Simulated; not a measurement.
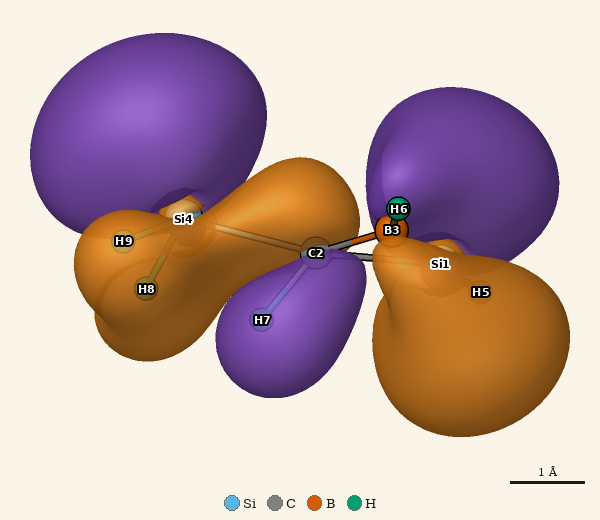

The picture shows: CH₅BSi₂. The LUMO at ±0.06 Å⁻³ᐟ² (orange and purple are the two phases), seen from one side.

Geometry: PBE0-D4/def2-TZVP.

Computed with RKS PBE0-D4/def2-TZVPP.

```xyz
9

Si    0.8478    1.3840   -1.2577
C     0.3444    0.1564   -0.0590
B     1.2040    1.2676    0.5576
Si   -0.9629   -1.0627    0.5633
H     0.5857    1.4703   -2.7154
H     1.6943    1.6225    1.5756
H     0.7336   -0.9526   -0.0333
H    -1.1176   -2.1233   -0.4858
H    -0.3963   -1.7853    1.7500
```

### Describe this orbital and give its energy.

It lies mainly on Si4 (about 35 %), Si1 (about 30 %) and C2 (about 10 %). Its energy is −2.62 eV.

Cost: the PBE0-D4/def2-TZVPP run behind this (9 atoms in its input) took 4.2 s of wall time on 2 threads of Arm Neoverse V1. The host was shared, and the program was a development build.
